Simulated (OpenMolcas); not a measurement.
# NaI (Sodium Iodide), step by step

Wanted: the energy (singlet NaI, HF/ANO-R0), then a single-point energy (singlet NaI, CASSCF(10,6)/ANO-R2), then the energy (singlet NaI, CASPT2(10,6)/ANO-R2), then a single-point energy (triplet NaI, CASPT2(10,6)/ANO-R2) of INa. 

The calculation is run with OpenMolcas 26.06.

## (1) The system as given

The species is NaI (2 atoms), meant as a singlet with charge 0. SMILES: `[Na][I]`. Geometry: relaxed at PBE0-D4/def2-TZVP.

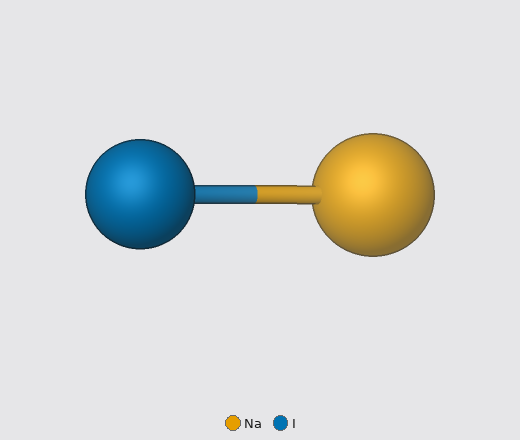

The structure, seen from a chosen angle (sodium amber, iodine blue).

## (2) A single-point energy at HF/ANO-R0 (sfX2C) (run 1)

Contents of step1.inp:

```
>>> EXPORT MOLCAS_PRINT=2

&GATEWAY
 Coord
 2
 bohr
 Na     0.00000000     0.00000000     0.08373376
 I      0.00000000     0.00000000     5.21339533
 Basis=ANO-R0
 Group=NoSym

&SEWARD

&SCF
 PrOrbitals=0
```

Command:

```console
$ export MOLCAS_MEM=1860
$ pymolcas step1.inp > step1.log
```

The log of the run:

```text
--- Start Module: gateway ---
[...]
--- Stop Module: gateway /rc=_RC_ALL_IS_WELL_ ---
--- Start Module: seward ---
[...]
      Basis functions           33
--- Stop Module: seward /rc=_RC_ALL_IS_WELL_ ---
[...]
--- Start Module: scf ---
[...]
       Convergence after   7 Iterations
[...]
::    Total SCF energy                              -7274.8332290913
[...]
      Total spin, S                                     0.0000000000
[...]
      Total electronic charge=   64.000000
      Total            charge=   -0.000000
[...]
      Dipole Moment (debye):
      Origin of the operator (angstrom)=    0.0000    0.0000    2.3425
                   X=  9.8036E-14               Y= -1.3223E-13               Z= -8.7630E+00           Total=  8.7630E+00
      Quadrupole Moment (debye*angstrom):
[...]
--- Stop Module: scf /rc=_RC_ALL_IS_WELL_ ---
[...]
```

Wall time 2.7 s (1 thread of Arm Neoverse V2, shared host); peak memory 0.38 GiB.

## (3) A single-point energy at CASSCF(10,6)/ANO-R2 (sfX2C, RICD fitting) (run 2)

Contents of step2.inp:

```
* INa CASSCF
>>> EXPORT MOLCAS_PRINT=2

&GATEWAY
  Coord
  2
  bohr
  Na     0.00000000     0.00000000     0.08373376
  I      0.00000000     0.00000000     5.21339533
  Basis
  ANO-R0
  Group
  NoSym

&SEWARD

&RASSCF
  FileOrb
  $CurrDir/step1.ScfOrb
  Spin
  1
  Nactel
  10 0 0
  Inactive
  27
  Ras2
  6
  OrbListing
  Nothing
>>> COPY $Project.RunFile RUNFIL1
>>> COPY $Project.RasOrb INPORB

&GATEWAY
  Coord
  2
  bohr
  Na     0.00000000     0.00000000     0.08373376
  I      0.00000000     0.00000000     5.21339533
  Basis
  ANO-R2
  Group
  NoSym
  RICD

&SEWARD
>>> COPY $Project.RunFile RUNFIL2

&EXPBAS

&RASSCF
  FileOrb
  $Project.ExpOrb
  Spin
  1
  Nactel
  10 0 0
  Inactive
  27
  Ras2
  6
  OrbListing
  Nothing
  OrbAppear
  Compact
```

Command:

```console
$ export MOLCAS_MEM=1860
$ pymolcas step2.inp > step2.log
```

The log of the run:

```text
--- Start Module: gateway ---
[...]
--- Stop Module: gateway /rc=_RC_ALL_IS_WELL_ ---
[...]
      Basis functions           33
[...]
      Number of active orbitals                  6
[...]
      Spin quantum number                      0.0
[...]
      Active orbitals                            6
[...]
      Number of CSFs                            21
[...]
      Number of root(s) required                 1
[...]
 ###    WARNING: Problems in orbital optimization.                           ###
 ###############################################################################
  Warning: In symmetry  1, orbital p=  28 has diagonal density matrix element D(p,p) close to two. (2 - D(p,p))=  7.081038E-07
[...]
      Convergence after  7 iterations
[...]
      printout of CI-coefficients larger than  0.05 for root  1
      energy=   -7274.839379
      conf/sym  111111     Coeff  Weight
             1  222220  -0.99103 0.98214
            16  220222   0.13308 0.01771
      Natural orbitals and occupation numbers for root  1
      sym 1:   1.999999   1.999859   1.964580   1.999918   1.999918   0.035725
      ************************************************************************************************************************
      *                                                    Final results                                                     *
[...]
::    RASSCF root number  1 Total energy:  -7274.83937852
[...]
      Basis functions          102
[...]
--- Start Module: expbas ---
[...]
--- Stop Module: expbas /rc=_RC_ALL_IS_WELL_ ---
--- Start Module: rasscf ---
[...]
      Convergence after 25 iterations
[...]
      Natural orbitals and occupation numbers for root  1
      sym 1:   2.000000   1.999806   1.990445   1.999523   1.999522   0.010704
      ************************************************************************************************************************
      *                                                    Final results                                                     *
[...]
::    RASSCF root number  1 Total energy:  -7274.90927791
[...]
      Total electronic charge=   64.000000
      Total            charge=   -0.000000
[...]
      Dipole Moment (debye):
      Origin of the operator (angstrom)=    0.0000    0.0000    2.3425
                   X=  3.7438E-08               Y= -1.1638E-07               Z= -9.9273E+00           Total=  9.9273E+00
      Quadrupole Moment (debye*angstrom):
[...]
--- Stop Module: rasscf /rc=_RC_ALL_IS_WELL_ ---
[...]
```

Wall time 31 s (1 thread of Arm Neoverse V2, shared host); peak memory 0.38 GiB.

Run 3 isn't shown in full; the table further down has it.

## (4) The triplet: the energy at CASPT2(10,6)/ANO-R2 (sfX2C, RICD fitting, ipea shift 0.25 Eh, pt2 variant SS) (run 4)

Contents of step4.inp:

```
>>> EXPORT MOLCAS_PRINT=2
&GATEWAY
Coord
2
angstrom
Na       0.000000       0.000000       0.044310
I        0.000000       0.000000       2.758810
Basis=ANO-R2
Group=NoSym
RICD
&SEWARD
&RASSCF
FileOrb=$CurrDir/step2.RasOrb
Spin=3
Nactel=10 0 0
Inactive=27
Ras2=6
OrbListing=Nothing
OrbAppear=Compact
&CASPT2
Imaginary=0.2
```

Command:

```console
$ export MOLCAS_MEM=1860
$ pymolcas step4.inp > step4.log
```

The log of the run:

```text
--- Start Module: gateway ---
[...]
--- Stop Module: gateway /rc=_RC_ALL_IS_WELL_ ---
[...]
      Basis functions          102
[...]
--- Start Module: rasscf ---
[...]
      Number of active orbitals                  6
[...]
      Spin quantum number                      1.0
[...]
      Active orbitals                            6
[...]
      Number of CSFs                            15
[...]
      Number of root(s) required                 1
[...]
 ###    WARNING: Problems in orbital optimization.                           ###
 ###############################################################################
  Warning: In symmetry  1, orbital p=  28 has diagonal density matrix element D(p,p) close to two. (2 - D(p,p))=  2.147472E-08
[...]
 ###    WARNING: Problems in orbital optimization.                           ###
 ###############################################################################
  Warning: In symmetry  1, orbital p=  28 has diagonal density matrix element D(p,p) close to two. (2 - D(p,p))=  7.786006E-08
[...]
 ###    WARNING: Problems in orbital optimization.                           ###
 ###############################################################################
  Warning: In symmetry  1, orbital p=  32 has diagonal density matrix element D(p,p) close to two. (2 - D(p,p))=  8.842160E-09
[...]
      Convergence after 74 iterations
[...]
      printout of CI-coefficients larger than  0.05 for root  1
      energy=   -7274.788830
      conf/sym  111111     Coeff  Weight
             2  222u2u  -1.00000 1.00000
      Natural orbitals and occupation numbers for root  1
      sym 1:   1.999999   1.999999   2.000000   1.000001   2.000000   1.000001
      ************************************************************************************************************************
      *                                                    Final results                                                     *
[...]
::    RASSCF root number  1 Total energy:  -7274.78883021
[...]
      Total electronic charge=   64.000000
      Total            charge=   -0.000000
[...]
      Dipole Moment (debye):
      Origin of the operator (angstrom)=    0.0000    0.0000    2.3425
                   X=  2.8343E-05               Y= -1.3983E-04               Z=  3.2168E+00           Total=  3.2168E+00
      Quadrupole Moment (debye*angstrom):
[...]
--- Stop Module: rasscf /rc=_RC_ALL_IS_WELL_ ---
[...]
--- Start Module: caspt2 ---
[...]
      E2 (Variational):          -0.7477687015
      Total energy:           -7275.5365989139
[...]
      Reference weight:           0.89217
[...]
::    CASPT2 Root  1     Total energy:  -7275.53659891
[...]
--- Stop Module: caspt2 /rc=_RC_ALL_IS_WELL_ ---
[...]
```

Run time: 50 s. Hardware: 1 thread of Arm Neoverse V2, shared host; peak memory 0.29 GiB.

## (5) All runs side by side

| run | level | integral approximation | active rule | partner | energy (Eh) | dipole moment (D) of the reference | wall time |
| --- | --- | --- | --- | --- | --- | --- | --- |
| 1 | HF/ANO-R0 (sfX2C) | none | – | base | -7274.833229 | 8.76 | 2.7 s |
| 2 | CASSCF(10,6)/ANO-R2 (sfX2C, RICD fitting) | RICD | frontier window | base | -7274.909278 | 9.93 | 31 s |
| 3 | CASPT2(10,6)/ANO-R2 (sfX2C, RICD fitting, ipea shift 0.25 Eh, pt2 variant SS) | RICD | frontier window | base | -7275.720049 | 9.93 | 20 s |
| 4 | CASPT2(10,6)/ANO-R2 (sfX2C, RICD fitting, ipea shift 0.25 Eh, pt2 variant SS) | RICD | frontier window | triplet | – | – | 50 s |

## (6) Outcome

```
                                                  quantity           value
                  run 3, CASPT2(10,6)/ANO-R2: total energy  -7275.72005 Eh
run 3, CASPT2(10,6)/ANO-R2: dipole moment (CASSCF density)          9.93 D
```

In run 1 the basis is minimal, so the values are rough. All runs together took 1.7 min, the longest 50 s. 1 of the 4 runs ended normally but are set aside, since settings or state are in doubt.
